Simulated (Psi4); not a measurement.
## Run report: BH3S2, single-point calculation

The run: single-point calculation of BH3S2. Method and program: PBE0/6-311G**, RKS (Psi4 1.11).

The geometry was optimised with PBE0/6-311G**.

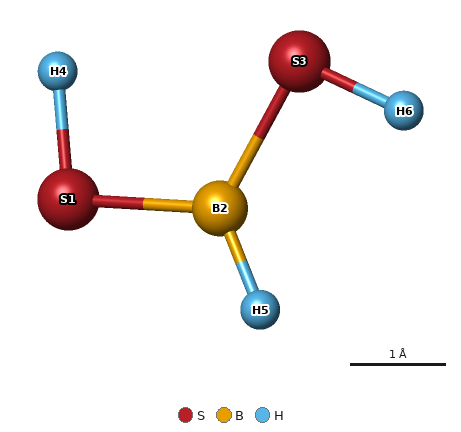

**Figure 1.** The input geometry (ball-and-stick view, seen at an oblique angle; atoms are numbered from 1 in the order of the input). Bond lengths as drawn: B–H 1.18 Å, B–S 1.80 to 1.81 Å and H–S 1.36 Å.

## The input (calc.dat)
```
memory 1.6 GB

molecule geom {
  0 1
  S     -0.817930    -0.580035    -1.506683
  B      0.118933    -0.505231     0.039778
  S      0.320465     1.105667     0.806972
  H     -1.128179     0.733378    -1.654145
  H      0.556289    -1.510446     0.478114
  H      1.046978     0.712488     1.883183
}

set basis 6-311G**

E, wfn = energy('pbe0', return_wfn=True)
```

Machine: 1 thread of Intel Xeon @ 2.50GHz (Skylake/Cascade Lake), 189 GiB of memory available, shared host.

Launch command:
```bash
psi4 -i calc.dat -o calc.out -n 1
```

## Log
```
Psi4 1.11 release

   => Loading Basis Set <=

    Name: 6-311G**
    Role: ORBITAL
    Keyword: BASIS

         ---------------------------------------------------------
                                   SCF
                              RKS Reference
                        1 Threads,   1525 MiB Core
         ---------------------------------------------------------

  ==> Geometry <==

    Molecular point group: c1
    Full point group: C1

    Geometry (in Angstrom), charge = 0, multiplicity = 1:

       Center              X                  Y                   Z               Mass
    ------------   -----------------  -----------------  -----------------  -----------------
         S           -0.636891680128    -0.723387874369    -1.234543558044    31.972071174400
         B            0.299971319872    -0.648583874369     0.311917441956    11.009305360000
         S            0.501503319872     0.962314125631     1.079111441956    31.972071174400
         H           -0.947140680128     0.590025125631    -1.382005558044     1.007825032230
         H            0.737327319872    -1.653798874369     0.750253441956     1.007825032230
         H            1.228016319872     0.569135125631     2.155322441956     1.007825032230

  Running in c1 symmetry.

  Rotational constants: A =      1.13325  B =      0.10622  C =      0.09712 [cm^-1]
  Rotational constants: A =  33974.09046  B =   3184.39512  C =   2911.49993 [MHz]
  Nuclear repulsion =  119.812518830638368

  Charge       = 0
  Multiplicity = 1
  Electrons    = 40
  Nalpha       = 20
  Nbeta        = 20

  ==> Algorithm <==

  SCF Algorithm Type is DF.
  DIIS enabled.
  MOM disabled.
  Fractional occupation disabled.
  Guess Type is SAD.
  Energy threshold   = 1.00e-06
  Density threshold  = 1.00e-06
  Integral threshold = 1.00e-12

  ==> Primary Basis <==

  Basis Set: 6-311G**
    Blend: 6-311G**
    Number of shells: 44
    Number of basis functions: 88
    Number of Cartesian functions: 91
    Spherical Harmonics?: true
    Max angular momentum: 2

  ==> DFT Potential <==

   => LibXC <=

    Version 7.1.2

   => Composite Functional: PBE0 <=

    PBE0 Hyb-GGA Exchange-Correlation Functional

    Deriv               =              1
    GGA                 =           TRUE
    Meta                =          FALSE

    Exchange Hybrid     =           TRUE
    MP2 Hybrid          =          FALSE

   => Exchange Functionals <=

    0.7500   Perdew, Burke & Ernzerhof

   => Exact (HF) Exchange <=

    0.2500               HF

   => Correlation Functionals <=

    1.0000   Perdew, Burke & Ernzerhof

   => LibXC Density Thresholds  <==

    XC_HYB_GGA_XC_PBEH:  1.00E-15

   => Molecular Quadrature <=

    Radial Scheme          =       TREUTLER
    Pruning Scheme         =           NONE
    Nuclear Scheme         =       TREUTLER

    Blocking Scheme        =         OCTREE
    BS radius alpha        =              1
    Pruning alpha          =              1
    Radial Points          =             75
    Spherical Points       =            302
    Total Points           =         129628
    Total Blocks           =           1031
    Max Points             =            256
    Max Functions          =             81
    Weights Tolerance      =       1.00E-15

   => Loading Basis Set <=

    Name: (6-311G** AUX)
    Role: JKFIT
    Keyword: DF_BASIS_SCF

  ==> Integral Setup <==

  DFHelper Memory: AOs need 0.026 GiB; user supplied 0.874 GiB.
  SCF_SUBTYPE=INCORE selected. In-core MEM_DF algorithm will be used.
  Using in-core AOs.

  ==> MemDFJK: Density-Fitted J/K Matrices <==

    J tasked:                   Yes
    K tasked:                   Yes
    wK tasked:                   No
    Memory [MiB]:               894
    Algorithm:                 Core
    Schwarz Cutoff:           1E-12
    Mask sparsity (%):       3.8740
    Fitting Condition:        1E-10

   => Auxiliary Basis Set <=

  Basis Set: (6-311G** AUX)
    Blend: CC-PVTZ-JKFIT
    Number of shells: 129
    Number of basis functions: 411
    Number of Cartesian functions: 491
    Spherical Harmonics?: true
    Max angular momentum: 4

  Cached 100.0% of DFT collocation blocks in 0.244 [GiB].

  Minimum eigenvalue in the overlap matrix is 8.3477616782E-03.
  Reciprocal condition number of the overlap matrix is 1.6234632969E-03.
    Using symmetric orthogonalization.

  ==> Pre-Iterations <==

  SCF Guess: Superposition of Atomic Densities via on-the-fly atomic UHF (no occupation information).

   -------------------------
    Irrep   Nso     Nmo
   -------------------------
     A         88      88
   -------------------------
    Total      88      88
   -------------------------

  ==> Iterations <==

                           Total Energy        Delta E     RMS |[F,P]|

   @DF-RKS iter SAD:  -822.49030777970017   -8.22490e+02   0.00000e+00
   @DF-RKS iter   1:  -822.68209601965748   -1.91788e-01   6.49168e-03 ADIIS/DIIS
   @DF-RKS iter   2:  -822.68866099534432   -6.56498e-03   5.15531e-03 ADIIS/DIIS
   @DF-RKS iter   3:  -822.78816982868273   -9.95088e-02   1.13177e-03 ADIIS/DIIS
   @DF-RKS iter   4:  -822.79389584319426   -5.72601e-03   2.18693e-04 ADIIS/DIIS
   @DF-RKS iter   5:  -822.79409417911563   -1.98336e-04   5.88270e-05 DIIS
   @DF-RKS iter   6:  -822.79411025786249   -1.60787e-05   9.11109e-06 DIIS
   @DF-RKS iter   7:  -822.79411066320745   -4.05345e-07   1.69591e-06 DIIS
   @DF-RKS iter   8:  -822.79411067677768   -1.35702e-08   6.82604e-07 DIIS
  Energy and wave function converged.

  ==> Post-Iterations <==

   Electrons on quadrature grid:
      Ntotal   =   39.9999863769 ; deviation = -1.362e-05

    Orbital Energies [Eh]
    ---------------------

    Doubly Occupied:

       1A    -89.035720     2A    -89.031304     3A     -8.021764
       4A     -8.017014     5A     -6.832091     6A     -5.958360
       7A     -5.954304     8A     -5.953705     9A     -5.951768
      10A     -5.949455    11A     -5.947054    12A     -0.796022
      13A     -0.754972    14A     -0.523204    15A     -0.469305
      16A     -0.417907    17A     -0.353248    18A     -0.345738
      19A     -0.333702    20A     -0.278302

    Virtual:

      21A     -0.037564    22A      0.000867    23A      0.027536
      24A      0.061835    25A      0.081760    26A      0.108174
      27A      0.174977    28A      0.174992    29A      0.190306
      30A      0.199999    31A      0.215612    32A      0.237361
      33A      0.271063    34A      0.295855    35A      0.316879
      36A      0.345550    37A      0.383872    38A      0.386097
      39A      0.525078    40A      0.573122    41A      0.614024
      42A      0.617429    43A      0.661832    44A      0.705875
      45A      0.725167    46A      0.740802    47A      0.794370
      48A      0.859750    49A      0.876203    50A      0.936999
      51A      0.959789    52A      1.027376    53A      1.175303
      54A      1.179606    55A      1.309305    56A      1.330338
      57A      1.426707    58A      1.430654    59A      1.487963
      60A      1.489257    61A      1.583170    62A      1.602699
      63A      1.626956    64A      1.689292    65A      1.695231
      66A      1.736940    67A      1.825544    68A      1.851498
      69A      1.946266    70A      2.035457    71A      2.083707
      72A      2.115813    73A      2.346017    74A      2.486879
      75A      2.509398    76A      2.539110    77A      2.641442
      78A      7.869745    79A      7.955410    80A     14.334313
      81A     17.290620    82A     17.303528    83A     17.366372
      84A     17.381163    85A     17.411485    86A     17.434709
      87A    189.225057    88A    189.309700

    Final Occupation by Irrep:
              A
    DOCC [    20 ]
    NA   [    20 ]
    NB   [    20 ]

  @DF-RKS Final Energy:  -822.79411067677768

   => Energetics <=

    Nuclear Repulsion Energy =            119.8125188306383677
    One-Electron Energy =               -1373.2821766328197555
    Two-Electron Energy =                 473.1688641024933872
    DFT Exchange-Correlation Energy =     -42.4933169770894921
    Empirical Dispersion Energy =           0.0000000000000000
    VV10 Nonlocal Energy =                  0.0000000000000000
    Total Energy =                       -822.7941106767775636

Computation Completed

Properties will be evaluated at   0.000000,   0.000000,   0.000000 [a0]

Properties computed using the SCF density matrix

 Multipole Moments:

 ------------------------------------------------------------------------------------
     Multipole            Electronic (a.u.)      Nuclear  (a.u.)        Total (a.u.)
 ------------------------------------------------------------------------------------

 L = 1.  Multiply by 2.5417464519 to convert [e a0] to [Debye]
 Dipole X            :         -0.4740159            0.6648922            0.1908762
 Dipole Y            :          0.0112355            0.1611219            0.1723574
 Dipole Z            :         -0.7688650            1.1267373            0.3578722
 Magnitude           :                                                    0.4406964

 ------------------------------------------------------------------------------------

	total time  =          7 seconds =       0.12 minutes

    Psi4 run time: 0:00:07.05
```

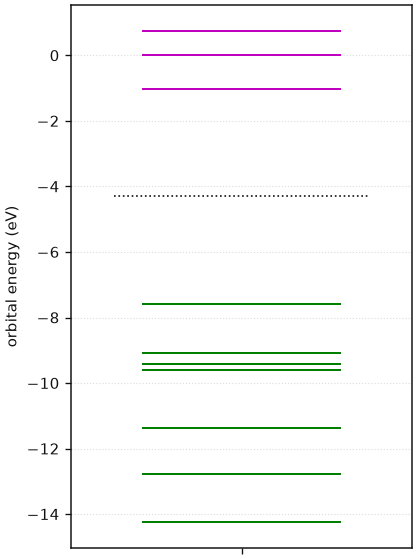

**Figure 2.** Orbital energies near the frontier; the dotted line parts filled from empty levels, and levels within 0.02 eV of each other stand side by side. Highest filled −7.57 eV, lowest empty −1.02 eV, 6.55 eV apart.

## Key numbers

```csv
quantity,value
outcome,converged
total energy,−822.794111 hartree
basis functions,88
HOMO,−7.57 eV
LUMO,−1.02 eV
dipole moment,1.12 D
wall time,9 s
peak memory,0.48 GiB
```
